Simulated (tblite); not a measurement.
**Geometry relaxation, with input and output: C6H13BrO (part 1 of 2)**

C6H13BrO, SMILES CO[C@@H](C)C[C@H](C)Br, computed with GFN2-xTB geometry optimisation, gas phase (tblite 0.8.0).

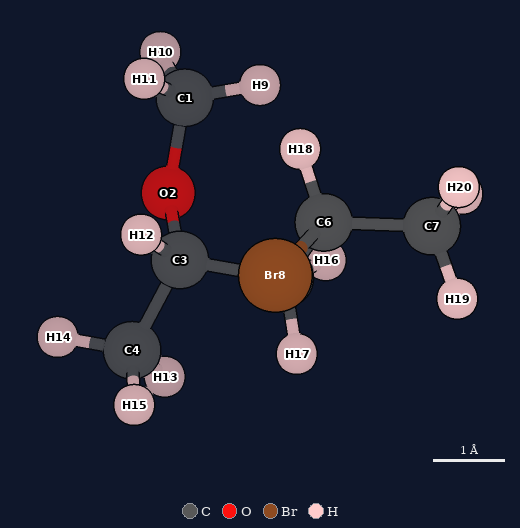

The starting structure (ball-and-stick view, seen at a tilt; atoms are numbered from 1 in the order of the input). Bond lengths as drawn: Br–C 1.97 Å, C–C 1.52 to 1.53 Å, C–H 1.08 to 1.10 Å and C–O 1.42 to 1.45 Å.

**Input file**
```
{"job": {"xc": "GFN2-xTB", "basis": "xTB", "kind": "relax"}, "charge": 0, "multiplicity": 1}
C     -1.815800     1.459600     0.590900
O     -1.915800     0.348500    -0.286800
C     -0.940400    -0.691100    -0.010600
C     -1.466200    -1.918200    -0.754300
C      0.443100    -0.302700    -0.539800
C      1.375900     0.257100     0.526300
C      2.618700     0.905200    -0.085000
Br     1.988400    -1.194600     1.707400
H     -0.937100     2.059300     0.357400
H     -2.712000     2.085700     0.436000
H     -1.810700     1.146400     1.637800
H     -0.944300    -0.913800     1.060500
H     -1.540600    -1.743000    -1.814200
H     -2.470600    -2.179600    -0.405700
H     -0.818500    -2.780600    -0.572800
H      0.319200     0.450900    -1.326500
H      0.927700    -1.168100    -1.008000
H      0.876500     0.964500     1.187400
H      3.180500     0.196000    -0.692500
H      3.299000     1.278400     0.701600
H      2.334300     1.757300    -0.709600
```

The first line tells a small driver script what to run in tblite; the rest is the geometry in Å.

Hardware: 1 CPU thread, shared host.

Command:
```bash
OMP_NUM_THREADS=1 python <driver script> task.json out
```

**What the program printed**
```
step      E/eV     max force
  0    -751.71447    1.383
  1    -751.76193    0.276
  2    -751.76979    0.219
  3    -751.77473    0.180
  4    -751.77799    0.144
  5    -751.78015    0.115
  6    -751.78134    0.071
  7    -751.78215    0.070
  8    -751.78280    0.059
  9    -751.78333    0.058
 10    -751.78375    0.046
 11    -751.78413    0.044
 12    -751.78454    0.052
 13    -751.78497    0.054
 14    -751.78535    0.039
 15    -751.78535    0.039
 16    -751.78551    0.032
 17    -751.78580    0.025
 18    -751.78588    0.027
 19    -751.78608    0.029
 20    -751.78619    0.030
 21    -751.78636    0.028
 22    -751.78656    0.037
 23    -751.78688    0.045
 24    -751.78727    0.061
 25    -751.78774    0.068
 26    -751.78825    0.059
 27    -751.78879    0.044
 28    -751.78934    0.056
 29    -751.78987    0.054
 30    -751.79037    0.049
 31    -751.79077    0.052
 32    -751.79104    0.037
 33    -751.79123    0.036
 34    -751.79141    0.030
 35    -751.79161    0.038
 36    -751.79184    0.037
 37    -751.79208    0.036
 38    -751.79227    0.031
 39    -751.79241    0.032
 40    -751.79252    0.024
 41    -751.79261    0.024
 42    -751.79269    0.027
 43    -751.79279    0.026
 44    -751.79292    0.028
 45    -751.79307    0.030
 46    -751.79322    0.028
 47    -751.79335    0.026
 48    -751.79345    0.028
 49    -751.79351    0.015
 50    -751.79355    0.014
 51    -751.79359    0.015
 52    -751.79363    0.022
 53    -751.79366    0.017
 54    -751.79369    0.011
 55    -751.79372    0.011
 56    -751.79374    0.017
 57    -751.79377    0.020
 58    -751.79382    0.020
 59    -751.79388    0.022
 60    -751.79395    0.019
 61    -751.79403    0.032
 62    -751.79411    0.031
 63    -751.79418    0.017
 64    -751.79422    0.016
 65    -751.79425    0.011
 66    -751.79427    0.012
 67    -751.79428    0.011
 68    -751.79430    0.010
 69    -751.79432    0.009
 70    -751.79434    0.015
 71    -751.79436    0.014
 72    -751.79438    0.014
 73    -751.79441    0.014
 74    -751.79444    0.015
 75    -751.79448    0.023
 76    -751.79454    0.023
 77    -751.79460    0.016
 78    -751.79463    0.011
 79    -751.79465    0.010
 80    -751.79467    0.013
 81    -751.79469    0.013
 82    -751.79471    0.010
 83    -751.79473    0.008
 84    -751.79475    0.008
 85    -751.79476    0.009
 86    -751.79478    0.008
 87    -751.79479    0.009
 88    -751.79480    0.007
 89    -751.79481    0.006
 90    -751.79482    0.007
 91    -751.79483    0.006
 92    -751.79484    0.007
 93    -751.79484    0.008
 94    -751.79485    0.006
 95    -751.79486    0.006
 96    -751.79487    0.006
 97    -751.79487    0.006
 98    -751.79488    0.006
 99    -751.79488    0.004
100    -751.79489    0.005
101    -751.79490    0.005
102    -751.79490    0.008
103    -751.79491    0.010
104    -751.79493    0.011
105    -751.79495    0.011
106    -751.79497    0.012
107    -751.79499    0.012
108    -751.79501    0.011
109    -751.79503    0.011
110    -751.79505    0.011
111    -751.79507    0.009
112    -751.79508    0.010
113    -751.79508    0.008
114    -751.79509    0.007
115    -751.79510    0.005
116    -751.79511    0.005
117    -751.79511    0.005
118    -751.79512    0.005
119    -751.79512    0.004
```

**Trajectory as extended XYZ (Å, eV, eV/Å), 12 frames, from step=0 to step=119**
```
21
Properties=species:S:1:pos:R:3:forces:R:3 step=0 energy=-751.71447
C    -1.8158    1.4596    0.5909   -0.6230  -0.0740  -0.4680
O    -1.9158    0.3485   -0.2868    0.6060  -0.0970   0.8160
C    -0.9404   -0.6911   -0.0106   -1.0190   0.2350  -0.9050
C    -1.4662   -1.9182   -0.7543   -0.1900  -0.5520   0.4240
C     0.4431   -0.3027   -0.5398    0.3090   0.0590   0.1170
C     1.3759    0.2571    0.5263    0.5030   0.2080  -0.3260
C     2.6187    0.9052   -0.0850    0.1930   0.2520   0.3270
Br    1.9884   -1.1946    1.7074   -0.0930  -0.0910   0.0870
H    -0.9371    2.0593    0.3574    0.1440   0.1170   0.0860
H    -2.7120    2.0857    0.4360    0.3140  -0.3230  -0.0810
H    -1.8107    1.1464    1.6378    0.1260  -0.0560   0.0450
H    -0.9443   -0.9138    1.0605    0.1710   0.1230   0.1350
H    -1.5406   -1.7430   -1.8142    0.1230   0.1960  -0.2820
H    -2.4706   -2.1796   -0.4057    0.2070   0.1500   0.0360
H    -0.8185   -2.7806   -0.5728   -0.0560   0.1840  -0.0310
H     0.3192    0.4509   -1.3265   -0.0800  -0.0400   0.1100
H     0.9277   -1.1681   -1.0080   -0.1130   0.0740   0.0930
H     0.8765    0.9645    1.1874   -0.0560  -0.0270   0.0200
H     3.1805    0.1960   -0.6925   -0.1200   0.0000   0.0050
H     3.2990    1.2784    0.7016   -0.3410  -0.1760  -0.2910
H     2.3343    1.7573   -0.7096   -0.0040  -0.1620   0.0810
21
Properties=species:S:1:pos:R:3:forces:R:3 step=10 energy=-751.78375
C    -1.8182    1.4511    0.5869    0.0010   0.0140   0.0050
O    -1.9085    0.3375   -0.2592   -0.0150  -0.0100   0.0100
C    -0.9568   -0.6856   -0.0278    0.0380  -0.0180   0.0040
C    -1.4737   -1.9248   -0.7524    0.0050  -0.0180   0.0000
C     0.4457   -0.2947   -0.5417    0.0140   0.0090   0.0150
C     1.3872    0.2621    0.5179    0.0140   0.0210  -0.0130
C     2.6228    0.9070   -0.0820    0.0140   0.0020  -0.0070
Br    1.9602   -1.2054    1.7180   -0.0360  -0.0100  -0.0030
H    -0.9363    2.0670    0.3712   -0.0100   0.0100  -0.0200
H    -2.7119    2.0446    0.4023   -0.0110   0.0070   0.0240
H    -1.7911    1.1503    1.6424   -0.0210   0.0080  -0.0080
H    -0.9088   -0.8955    1.0548    0.0130  -0.0030  -0.0120
H    -1.5282   -1.7328   -1.8203    0.0160   0.0230  -0.0050
H    -2.4704   -2.1685   -0.3984   -0.0250   0.0130   0.0190
H    -0.8173   -2.7694   -0.5683    0.0200  -0.0250   0.0130
H     0.3123    0.4612   -1.3215    0.0060  -0.0170   0.0080
H     0.9140   -1.1674   -1.0020    0.0030   0.0360  -0.0280
H     0.8802    0.9612    1.1853   -0.0080  -0.0050  -0.0200
H     3.1704    0.1959   -0.6978   -0.0090  -0.0150   0.0000
H     3.2876    1.2721    0.6982    0.0090  -0.0160   0.0130
H     2.3318    1.7511   -0.7062   -0.0160  -0.0040   0.0050
21
Properties=species:S:1:pos:R:3:forces:R:3 step=21 energy=-751.78636
C    -1.8235    1.4511    0.5876    0.0000  -0.0040  -0.0050
O    -1.9127    0.3304   -0.2505    0.0190  -0.0030  -0.0030
C    -0.9503   -0.6871   -0.0266   -0.0080  -0.0030   0.0050
C    -1.4692   -1.9267   -0.7490    0.0090  -0.0050   0.0040
C     0.4474   -0.2892   -0.5471   -0.0080   0.0080   0.0000
C     1.3870    0.2634    0.5145    0.0000  -0.0060   0.0170
C     2.6268    0.9016   -0.0803    0.0090   0.0000  -0.0060
Br    1.9383   -1.2103    1.7191   -0.0160   0.0110  -0.0090
H    -0.9477    2.0716    0.3619    0.0060   0.0010  -0.0130
H    -2.7205    2.0409    0.4061   -0.0180  -0.0140   0.0070
H    -1.7913    1.1575    1.6444   -0.0020   0.0040   0.0080
H    -0.8950   -0.8976    1.0546    0.0100  -0.0010   0.0120
H    -1.5164   -1.7307   -1.8170   -0.0140  -0.0130   0.0100
H    -2.4686   -2.1624   -0.3934    0.0100   0.0090  -0.0230
H    -0.8174   -2.7753   -0.5624    0.0080   0.0030   0.0090
H     0.3077    0.4708   -1.3208    0.0010   0.0110  -0.0070
H     0.9209   -1.1537   -1.0174   -0.0210   0.0120  -0.0150
H     0.8770    0.9648    1.1759   -0.0020   0.0130   0.0120
H     3.1676    0.1892   -0.6995    0.0100  -0.0190  -0.0080
H     3.2949    1.2606    0.6997    0.0050  -0.0170   0.0160
H     2.3361    1.7483   -0.7003    0.0040   0.0140  -0.0100
21
Properties=species:S:1:pos:R:3:forces:R:3 step=32 energy=-751.79104
C    -1.8470    1.4461    0.5877   -0.0100  -0.0030  -0.0020
O    -1.9386    0.3107   -0.2301   -0.0090   0.0140  -0.0310
C    -0.9493   -0.6830   -0.0276   -0.0110   0.0080   0.0080
C    -1.4522   -1.9370   -0.7390    0.0200   0.0100   0.0100
C     0.4329   -0.2479   -0.5635   -0.0100  -0.0010   0.0100
C     1.3832    0.2795    0.5017    0.0010  -0.0150   0.0170
C     2.6527    0.8747   -0.0754    0.0110  -0.0090  -0.0120
Br    1.8856   -1.2056    1.7136   -0.0190  -0.0070  -0.0070
H    -0.9973    2.0868    0.3198   -0.0060  -0.0120  -0.0080
H    -2.7680    2.0053    0.4304   -0.0010   0.0060   0.0080
H    -1.7690    1.1737    1.6479    0.0050  -0.0160  -0.0020
H    -0.8723   -0.8958    1.0519    0.0000   0.0060   0.0160
H    -1.4852   -1.7689   -1.8123    0.0050   0.0150   0.0130
H    -2.4575   -2.1676   -0.3962    0.0280   0.0050  -0.0030
H    -0.8000   -2.7782   -0.5213    0.0040   0.0000  -0.0040
H     0.2720    0.5380   -1.3069    0.0000   0.0000   0.0000
H     0.9035   -1.0908   -1.0736    0.0090   0.0080   0.0020
H     0.8891    0.9982    1.1574   -0.0060   0.0040   0.0060
H     3.1669    0.1485   -0.7009    0.0130  -0.0270  -0.0210
H     3.3289    1.1845    0.7188    0.0030   0.0070   0.0050
H     2.4126    1.7457   -0.6829   -0.0250   0.0070  -0.0060
21
Properties=species:S:1:pos:R:3:forces:R:3 step=43 energy=-751.79279
C    -1.8589    1.4422    0.5830   -0.0050   0.0020   0.0050
O    -1.9487    0.3077   -0.2359   -0.0070   0.0160  -0.0090
C    -0.9507   -0.6756   -0.0254   -0.0070   0.0200   0.0010
C    -1.4373   -1.9365   -0.7320    0.0050   0.0100   0.0000
C     0.4274   -0.2314   -0.5634    0.0020   0.0020   0.0070
C     1.3834    0.2801    0.5039    0.0030   0.0200  -0.0170
C     2.6595    0.8589   -0.0773    0.0020  -0.0070  -0.0050
Br    1.8558   -1.2157    1.7109    0.0140  -0.0040   0.0050
H    -1.0173    2.0887    0.3032   -0.0110   0.0010   0.0110
H    -2.7864    1.9957    0.4456   -0.0010  -0.0020  -0.0130
H    -1.7618    1.1635    1.6402    0.0060   0.0060   0.0030
H    -0.8750   -0.8770    1.0568    0.0010  -0.0090  -0.0050
H    -1.4659   -1.7663   -1.8049   -0.0050  -0.0110  -0.0030
H    -2.4421   -2.1724   -0.3935    0.0090  -0.0170  -0.0020
H    -0.7788   -2.7714   -0.5104    0.0010   0.0020  -0.0010
H     0.2617    0.5630   -1.2973    0.0060  -0.0050   0.0150
H     0.8986   -1.0664   -1.0863   -0.0030   0.0040   0.0010
H     0.8996    1.0081    1.1580    0.0000  -0.0110   0.0070
H     3.1635    0.1278   -0.7070   -0.0080  -0.0100   0.0020
H     3.3427    1.1609    0.7145   -0.0080   0.0050  -0.0120
H     2.4220    1.7328   -0.6833    0.0050  -0.0110   0.0110
```

The GFN2-xTB geometry optimisation behind this (21 atoms in its input) needed 0.9 s of wall time on one thread of Arm Neoverse V1. The machine was shared with other jobs, which can slow a run.
